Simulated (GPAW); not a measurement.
# Where the electrons go in KMnF₃

KMnF₃ in the cubic space group Pm3̄m, with a = 4.243 Å. Plotted is the density by PBE in GPAW (a 550 eV cutoff and 5 × 5 × 5 k-points) minus the superposed densities of free spherical atoms, in a plane that holds the shortest Mn–F distance. The cell and the atoms were relaxed with PBE first. The run is spin-polarised and started ferromagnetic. Red marks more electrons than in the free atoms, blue fewer; grey discs hide the 0.65 Å about each nucleus in or near the plane.

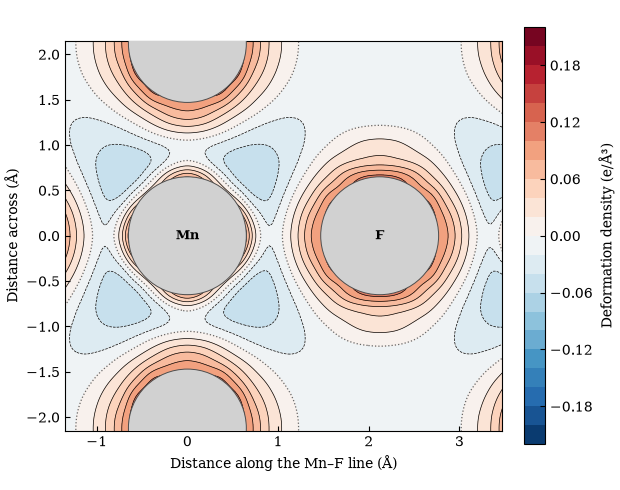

Mn and F are 2.12 Å apart. Halfway between them the deformation density is 0.003 e/Å³. Counted over the region closer to an atom than to any other, the charges are F −0.15 e, Mn +0.23 e and K +0.23 e (positive where electrons were lost). Charges counted in this way are much smaller than oxidation numbers. The run says nothing on whether this crystal structure is the stable one.

Values given without a source come from calculations.

Cost of the run (GPAW, SCF and density, PBE, spin-polarised, KMnF3, 5 atoms, k-mesh 5×5×5, cutoff 550 eV): 13 s of wall time on 4 MPI ranks of Intel Xeon Platinum 8488C (Sapphire Rapids), shared host.
